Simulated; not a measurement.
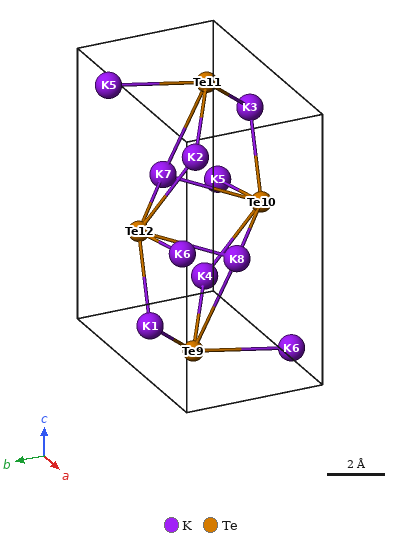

*The input geometry (ball-and-stick view of the cell of the calculation, seen at an oblique angle; atoms are numbered from 1 in the order of the input). An atom can appear more than once, as a periodic image.*

# K2Te: band-structure calculation

- system: K2Te (12 atoms in the cell)
- method: DFT PBE, scalar-relativistic, plane waves, PAW, no spin polarisation

The structure was made by a generator, so it may or may not be a known phase. Figures and captions count atoms from 1; the log counts them from 0 in places.

Input file:
```yaml
crystal:
  lattice:
    - [8.8510887888, 0.0, 0.0]
    - [0.0, 5.3767447371, 0.0]
    - [0.0, 0.0, 10.5938209527]
  atoms:
    - { symbol: K, position: [0.353778741, 0.75, 0.0709353454] }
    - { symbol: K, position: [0.146221259, 0.25, 0.5709353454] }
    - { symbol: K, position: [0.646221259, 0.25, 0.9290646546] }
    - { symbol: K, position: [0.853778741, 0.75, 0.4290646546] }
    - { symbol: K, position: [0.9730845427, 0.75, 0.8280430658] }
    - { symbol: K, position: [0.0269154573, 0.25, 0.1719569342] }
    - { symbol: K, position: [0.4730845427, 0.75, 0.6719569342] }
    - { symbol: K, position: [0.5269154573, 0.25, 0.3280430658] }
    - { symbol: Te, position: [0.7498049851, 0.75, 0.1156665697] }
    - { symbol: Te, position: [0.7501950149, 0.25, 0.6156665697] }
    - { symbol: Te, position: [0.2501950149, 0.25, 0.8843334303] }
    - { symbol: Te, position: [0.2498049851, 0.75, 0.3843334303] }
basis:
  ecutwfc: 420
kpoints:
  mp_grid: { grid: [4, 6, 4] }
  band_path:
    path:
      - [[0.0, 0.0, 0.0], [0.5, 0.0, 0.0], [0.5, 0.5, 0.0], [0.0, 0.5, 0.0], [0.0, 0.0, 0.0], [0.0, 0.0, 0.5], [0.5, 0.0, 0.5], [0.5, 0.5, 0.5], [0.0, 0.5, 0.5], [0.0, 0.0, 0.5]]
      - [[0.5, 0.0, 0.0], [0.5, 0.0, 0.5]]
      - [[0.0, 0.5, 0.0], [0.0, 0.5, 0.5]]
      - [[0.5, 0.5, 0.0], [0.5, 0.5, 0.5]]
    npoints: 10
hamiltonian:
  xc: pbe
scf:
  occupations: { method: gaussian, width: 0.02 }
  n_extra_bands: 30
output:
  forces: true
  stress: true
  eigenvalues: true
  populations: true
  dos: { projected: true, de: 0.02, nscf_kmesh: { grid: [6, 9, 6] } }
  bader: false
  write_density: true
  write_potential: true
  elf: true
  volumetric_format: npy
```

Hardware: 1 thread of INTEL XEON PLATINUM @ 2.10GHz (Emerald Rapids), 24 GiB of memory available, shared host.

Launch command:
```bash
dft run input.yaml --threads 1 --pin off --max-ram 2560MiB --backend cpu --events-out ev --progress --plain --runs-dir out
```

Output:
```
scf.n_extra_bands = 30 over 68 filled bands (N_el = 136.0): the run solves 98 bands
Engine: dft, x86_64-unknown-linux-gnu
Pseudopotentials: kind: paw
Pseudopotential: K, paw, valence charge 9, recommended cutoff 420 eV (normal), K.paw
Pseudopotential: Te, paw, valence charge 16, recommended cutoff 420 eV (normal), Te.paw
Functional definition: PBE
  parameter kappa = 0.804
  parameter beta = 0.06672455060314922
  exchange = pbe_x(kappa = kappa, mu = beta*pi^2/3)
  correlation = pbe_c(beta = beta)
Crystal: 12 atoms, lattice volume = 504.160 Å³
Basis set: ecut = 420 eV, 9859 PW (Γ), exchange–correlation on 120×72×144 points (8 copies of the dense FFT grid, shifted against one another)
Bands: 98, of which v1, the nominal top of the filled ones, is band 68 counted from 1 (67 counted from 0)
Symmetry: 8 space group operations
Space group: Pnma (ITA 62), of the structure as read, at distance tolerance 8.0e-5 Å
k-points: 36 of 96
Non-local potential: K, projectors of the file, l = 0: 3, l = 1: 2, l = 2: 2
Non-local potential: Te, projectors of the file, l = 0: 2, l = 1: 2, l = 2: 2, l = 3: 2
PAW form: soft (Blöchl's): semilocal exchange-correlation on the pseudo side does not see the compensation charge
PAW one-centre angular grid: K, 110 points (default); XC on 64 Gauss nodes
PAW one-centre angular grid: Te, 590 points (default); XC on 64 Gauss nodes
Initial density: superposition of atomic densities (neutral atoms: chi_scale 0, normalization atom), corrected by the library's trained network
Initial wavefunctions: pseudopotential atomic-orbital guess
Functional: x = pbe(κ = 0.804, μ = 0.2195149727645171), c = pbe(β = 0.06672455060314922)
SCF iter   1: F=—  HF=-40234.308020 eV  |F-HF|=—  |Δ(HF+E_count)|=         —  Δρ=5.49e-4  dr2=2.42e-3  ethr=1.77e-3  ⟨swp⟩=7.7  Hψ=16887  notcnv=0  defer=457
preconditioner: auto → Resta (q_TF=auto, 2.193 Å⁻¹)  ε∞=2.0  [insulator: Δε(μ)=1.864 eV  Ē_g=14.482 eV  σ=0.020 eV  W_gap=1.00  n_scr=86 (ndim 8)  ℏωp=14.8 eV  f_vac=0.098  D(μ)=0.00/eV (n_scr^D=0)  ε∞_Penn≈2.0]
SCF iter   2: F=—  HF=-40234.302124 eV  |F-HF|=—  |Δ(HF+E_count)|=   5.90e-3  Δρ=3.14e-4  dr2=5.89e-4  ethr=1.78e-6  ⟨swp⟩=3.2  Hψ=7272  notcnv=0  defer=782
SCF iter   3: F=—  HF=-40234.302246 eV  |F-HF|=—  |Δ(HF+E_count)|=   1.22e-4  Δρ=1.48e-4  dr2=1.50e-4  ethr=4.33e-7  ⟨swp⟩=2.0  Hψ=5140  notcnv=0  defer=782
SCF iter   4: F=—  HF=-40234.302404 eV  |F-HF|=—  |Δ(HF+E_count)|=   1.58e-4  Δρ=4.56e-5  dr2=1.25e-5  ethr=1.10e-7  ⟨swp⟩=3.1  Hψ=5062  notcnv=0  defer=782
SCF iter   5: F=—  HF=-40234.302313 eV  |F-HF|=—  |Δ(HF+E_count)|=   9.08e-5  Δρ=1.19e-5  dr2=9.56e-7  ethr=9.22e-9  ⟨swp⟩=2.0  Hψ=5140  notcnv=0  defer=782
SCF iter   6: F=-40234.302314 eV  HF=-40234.302314 eV  |F-HF|=2.29e-8  |Δ(HF+E_count)|=   7.15e-7  Δρ=3.35e-6  dr2=8.27e-8  ethr=7.35e-11  ⟨swp⟩=20.0  Hψ=32529  notcnv=0
SCF 1 converged in 6 iterations: F = -40234.302314 eV  dr2 = 8.27e-8
  greatest PAW one-centre occupation: 0.998 electrons in one spin orbital (limit 2), on the Te atom at site 11 (counted from 0), in its partial waves of l = 2
NSCF: frozen V_eff on 124 k-points
NSCF: frozen V_eff on 80 k-points
SCF converged after 6 iterations
Free energy (F): -40234.302314 eV
Harris-Foulkes:  -40234.302314 eV  (|F-HF|=2.29e-8)
Internal energy: -40234.302314 eV  (E = F + TS)
E sigma→0 (E₀):  -40234.302314 eV
Fermi energy:    4.276086 eV
--- Per-component energies (eV) ---
  E_band       = -2122.235420
  E_kinetic    = 2754.469783
  E_local      = -11499.082492  (includes V_loc(G=0)·N_el)
  E_nonlocal   = -1137.490102
  E_hartree    = 5626.536457
  E_xc         = -1579.548860
  E_vxc        = -1737.158690  (∫ρ·V_xc dr)
  E_paw        = -24906.950639  (= ΣΔE_a)
  E_vpaw       = -1756.061500  (= ΣTr[D̂ρ^β])
  E_aug_tail   = -0.000777  (compensation charges beyond the density's cutoff)
  E_ewald      = -9492.235685
  E_smearing   = -0.000000  (= −TS)
  E_closure    = 0.000000  (closes the sum)
  Σ components = -40234.302314   (vs F -40234.302314, Δ=0.00e0)
--- Forces (eV/Å), atoms counted from 1 ---
  atom   1  K     -0.00601209    -0.00000000     0.00165633
  atom   2  K      0.00601209    -0.00000000     0.00165633
  atom   3  K      0.00601209     0.00000000    -0.00165633
  atom   4  K     -0.00601209     0.00000000    -0.00165633
  atom   5  K      0.00098614    -0.00000000     0.00739761
  atom   6  K     -0.00098614     0.00000000    -0.00739761
  atom   7  K      0.00098614     0.00000000    -0.00739761
  atom   8  K     -0.00098614    -0.00000000     0.00739761
  atom   9  Te    -0.00559258    -0.00000000     0.00318141
  atom  10  Te     0.00559258     0.00000000     0.00318141
  atom  11  Te     0.00559258     0.00000000    -0.00318141
  atom  12  Te    -0.00559258    -0.00000000    -0.00318141
  max |Σ_I F_I| component: 1.73e-18 eV/Å
--- Stress (GPa, compression-positive) ---
       -0.015516       0.000000       0.000000
        0.000000      -0.010867       0.000000
        0.000000       0.000000      -0.000282
  P = ⅓ Tr σ = -0.0089 GPa (-0.089 kbar)
--- Band table (eV; the first three rows and the last of 36) ---
  k-point 0: bands = ["-31.0988", "-31.0988", "-31.0988", "-31.0988", "-31.0979", "-31.0979", "-31.0979", "-31.0979", "-31.0957", "-31.0956", "-31.0956", "-31.0956", "-31.0930", "-31.0930", "-31.0930", "-31.0930", "-31.0920", "-31.0919", "-31.0919", "-31.0919", "-26.6806", "-26.6791", "-26.6784", "-26.6771", "-26.3395", "-26.3394", "-26.3290", "-26.3289", "-10.2232", "-10.2184", "-10.2173", "-10.2073", "-10.1930", "-10.1733", "-10.1700", "-10.1542", "-10.1508", "-10.1504", "-10.1498", "-10.1399", "-9.9224", "-9.9129", "-9.9014", "-9.8915", "-9.8517", "-9.8468", "-9.8391", "-9.8318", "-9.8307", "-9.8211", "-9.8184", "-9.8111", "-5.4244", "-5.2678", "-5.2651", "-5.2649", "2.2698", "2.3603", "2.5169", "2.8223", "2.9257", "3.0480", "3.1459", "3.1997", "3.2445", "3.2527", "3.2648", "3.3455", "5.2067", "6.5926", "6.6836", "7.1503", "7.3156", "7.5381", "7.7357", "7.7859", "8.1309", "8.2402", "8.2410", "8.3636", "8.4704", "8.7403", "8.7647", "8.8154", "8.8994", "8.9213", "8.9611", "9.1312", "9.2552", "9.4358", "10.0799", "10.2074", "10.3344", "10.3732", "10.3827", "10.3952", "10.4252", "10.5944"]
  k-point 1: bands = ["-31.0988", "-31.0988", "-31.0988", "-31.0988", "-31.0979", "-31.0979", "-31.0979", "-31.0979", "-31.0957", "-31.0956", "-31.0956", "-31.0956", "-31.0930", "-31.0930", "-31.0930", "-31.0930", "-31.0919", "-31.0919", "-31.0919", "-31.0919", "-26.6805", "-26.6795", "-26.6780", "-26.6772", "-26.3395", "-26.3394", "-26.3290", "-26.3289", "-10.2240", "-10.2212", "-10.2160", "-10.2098", "-10.1861", "-10.1734", "-10.1681", "-10.1577", "-10.1509", "-10.1509", "-10.1472", "-10.1410", "-9.9213", "-9.9145", "-9.9000", "-9.8930", "-9.8501", "-9.8463", "-9.8379", "-9.8328", "-9.8309", "-9.8244", "-9.8171", "-9.8119", "-5.4059", "-5.3052", "-5.2625", "-5.2485", "2.3247", "2.4405", "2.5726", "2.6730", "2.8814", "2.9664", "3.1423", "3.2062", "3.2423", "3.2487", "3.2645", "3.3239", "5.5079", "6.6177", "6.8430", "7.0504", "7.2113", "7.5527", "7.5691", "7.9181", "7.9205", "8.2476", "8.2535", "8.2646", "8.3145", "8.3300", "8.7161", "8.7199", "9.0146", "9.0568", "9.1973", "9.3115", "9.3297", "9.5217", "10.0833", "10.1142", "10.2537", "10.2795", "10.3410", "10.4602", "10.5404", "10.5758"]
  k-point 2: bands = ["-31.0988", "-31.0988", "-31.0988", "-31.0988", "-31.0979", "-31.0979", "-31.0979", "-31.0979", "-31.0957", "-31.0957", "-31.0956", "-31.0956", "-31.0930", "-31.0930", "-31.0930", "-31.0930", "-31.0919", "-31.0919", "-31.0919", "-31.0919", "-26.6801", "-26.6801", "-26.6776", "-26.6776", "-26.3394", "-26.3394", "-26.3290", "-26.3290", "-10.2241", "-10.2241", "-10.2132", "-10.2132", "-10.1770", "-10.1770", "-10.1634", "-10.1634", "-10.1513", "-10.1513", "-10.1437", "-10.1437", "-9.9181", "-9.9181", "-9.8966", "-9.8966", "-9.8469", "-9.8469", "-9.8352", "-9.8352", "-9.8297", "-9.8297", "-9.8143", "-9.8143", "-5.3592", "-5.3592", "-5.2519", "-5.2519", "2.4738", "2.4738", "2.6616", "2.6616", "2.7235", "2.7235", "3.2229", "3.2229", "3.2551", "3.2551", "3.2579", "3.2579", "6.1600", "6.1600", "7.0427", "7.0427", "7.2713", "7.2713", "7.7665", "7.7665", "7.9236", "7.9236", "8.1523", "8.1523", "8.2762", "8.2762", "8.6976", "8.6976", "9.1171", "9.1171", "9.2635", "9.2635", "9.6757", "9.6757", "10.0991", "10.0991", "10.2297", "10.2297", "10.3066", "10.3066", "10.4696", "10.4696"]
  k-point 35: bands = ["-31.0988", "-31.0988", "-31.0988", "-31.0988", "-31.0979", "-31.0979", "-31.0979", "-31.0979", "-31.0956", "-31.0956", "-31.0956", "-31.0956", "-31.0930", "-31.0930", "-31.0930", "-31.0930", "-31.0919", "-31.0919", "-31.0919", "-31.0919", "-26.6785", "-26.6785", "-26.6785", "-26.6785", "-26.3340", "-26.3340", "-26.3340", "-26.3340", "-10.2194", "-10.2194", "-10.2194", "-10.2194", "-10.1748", "-10.1748", "-10.1748", "-10.1748", "-10.1582", "-10.1582", "-10.1582", "-10.1582", "-9.9265", "-9.9265", "-9.9265", "-9.9265", "-9.8285", "-9.8285", "-9.8285", "-9.8285", "-9.8210", "-9.8210", "-9.8210", "-9.8210", "-5.2555", "-5.2555", "-5.2555", "-5.2555", "2.3477", "2.3477", "2.3477", "2.3477", "2.9711", "2.9711", "2.9711", "2.9711", "3.1415", "3.1415", "3.1415", "3.1415", "6.6985", "6.6985", "6.6985", "6.6985", "7.3926", "7.3926", "7.3926", "7.3926", "8.5180", "8.5180", "8.5180", "8.5180", "8.9313", "8.9313", "8.9313", "8.9313", "9.4463", "9.4463", "9.4463", "9.4463", "9.9245", "9.9245", "9.9245", "9.9245", "10.3134", "10.3134", "10.3134", "10.3134", "10.6508", "10.6508"]
--- Löwdin populations: 12 sites ---
  site symbol       q [e]
     0      K      8.3650
     1      K      8.3650
     2      K      8.3650
     3      K      8.3650
     4      K      8.3634
     5      K      8.3634
     6      K      8.3634
     7      K      8.3634
     8     Te     17.1462
     9     Te     17.1462
    10     Te     17.1462
    11     Te     17.1462
  spilling = 0.003691 (of n_electrons = 136.000000)
```

File populations.tsv:
```
# site	symbol	l	j	q
# orbitals = lowdin
# n_electrons = 136.000000
# spilling = 0.003691
0	K	0_3S	-	1.988745
0	K	0_4S	-	0.385189
0	K	1_3P	-	5.991031
1	K	0_3S	-	1.988745
1	K	0_4S	-	0.385189
1	K	1_3P	-	5.991031
2	K	0_3S	-	1.988745
2	K	0_4S	-	0.385189
2	K	1_3P	-	5.991031
3	K	0_3S	-	1.988745
3	K	0_4S	-	0.385189
3	K	1_3P	-	5.991031
4	K	0_3S	-	1.990432
4	K	0_4S	-	0.381929
4	K	1_3P	-	5.991006
5	K	0_3S	-	1.990432
5	K	0_4S	-	0.381929
5	K	1_3P	-	5.991006
6	K	0_3S	-	1.990432
6	K	0_4S	-	0.381929
6	K	1_3P	-	5.991006
7	K	0_3S	-	1.990432
7	K	0_4S	-	0.381929
7	K	1_3P	-	5.991006
8	Te	0_5S	-	1.841311
8	Te	1_5P	-	5.305342
8	Te	2_4D	-	9.999513
9	Te	0_5S	-	1.841311
9	Te	1_5P	-	5.305342
9	Te	2_4D	-	9.999513
10	Te	0_5S	-	1.841311
10	Te	1_5P	-	5.305342
10	Te	2_4D	-	9.999513
11	Te	0_5S	-	1.841311
11	Te	1_5P	-	5.305342
11	Te	2_4D	-	9.999513
```

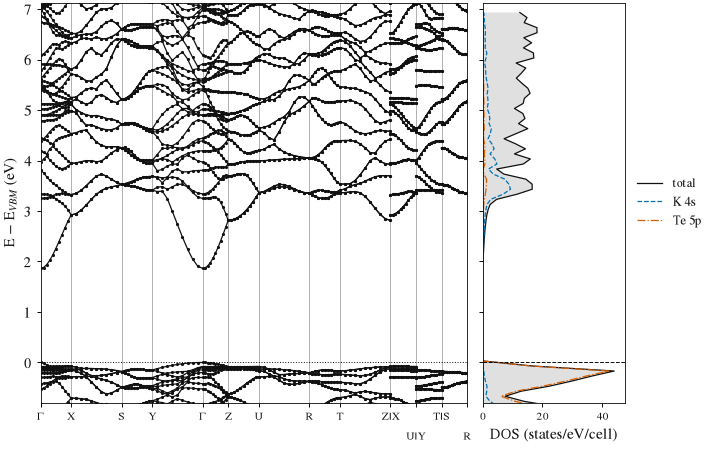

*Band structure along Γ–X–S–Y–Γ–Z–U–R–T–Z|X–U|Y–T|S–R and density of states (projected on Löwdin-orthogonalised atomic shells), with energies from the valence-band top.*

There is a gap of 1.86 eV on this path, direct, at Γ.

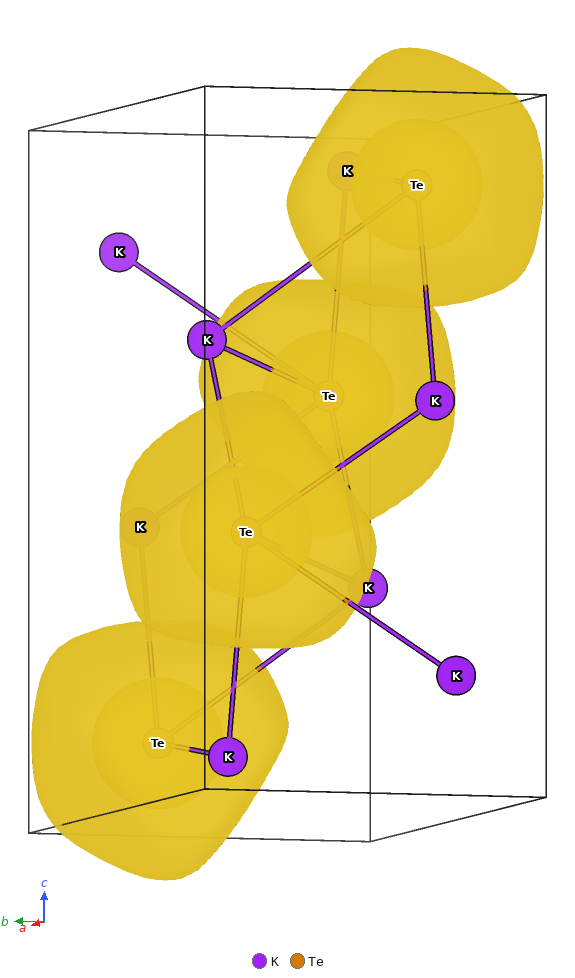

*Isosurface of the electron localisation function at 0.55 (yellow), seen at an oblique angle. Only the valence region is drawn (cores and ρ < 0.01 e/Å³ removed). Sticks mark near contacts. The outline is the cell set on symmetry axes.*

Profiles from the grid: K–Te (3.45 Å): the ELF peaks at about 0.75 in the valence shell of Te, 1.4 Å from its nucleus, and drops to about 0.05 between the two atoms, which marks two separate closed shells. In a PAW calculation such maps are meaningful between the atoms, not at the nuclei.

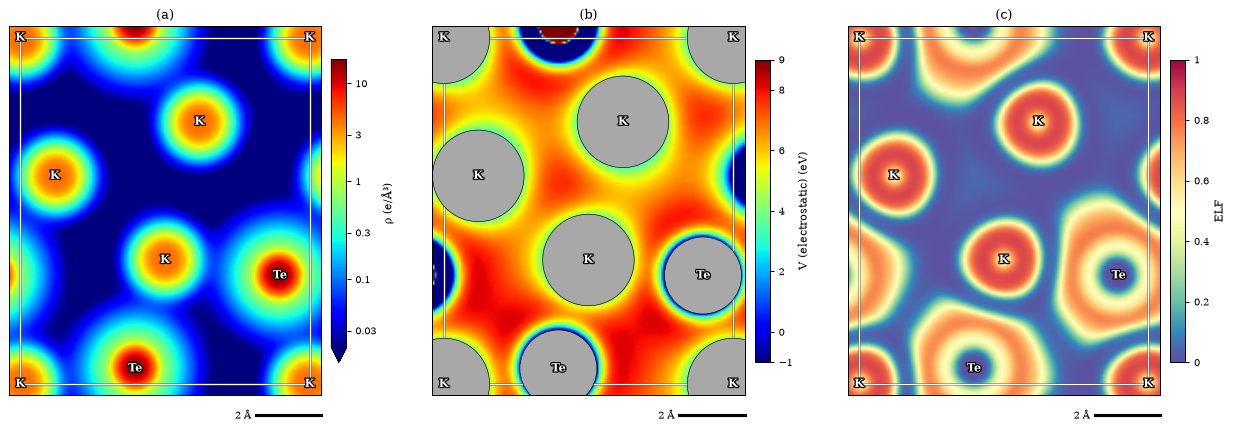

*(a) valence charge density (pseudo); (b) electrostatic potential (local pseudopotential plus Hartree) felt by an electron; (c) electron localisation function on the (010) plane of the conventional cell. Grey discs, where drawn, cover atomic cores.*

Atoms in the plane: K and Te. Away from the nuclei the density in this plane falls to 0.007 e/Å³ at its lowest. The strong features right at K lie inside the PAW spheres (semicore, d or f shells) and say nothing about bonding. Outside the cores the potential energy rises away from the atoms and is highest about 2.0 Å from the nearest atoms; outside the discs it spans about 9 eV, and its zero is arbitrary.

Summary:

| quantity | value |
| --- | --- |
| outcome | converged |
| space group (tolerance 0.01 Å) | Pnma (62) |
| electrons treated | 136 |
| free energy | −40234.3023 eV |
| Fermi energy | 4.276 eV |
| gap on the k-point mesh | 1.86 eV |
| gap on the band path | 1.86 eV |
| pressure | −0.01 GPa |
| largest force (length of the vector) | 0.007 eV/Å |
| wall time | 4.7 min |
| peak memory | 2.5 GiB |

Notes:

Spin-orbit coupling is left out, which matters for Te.
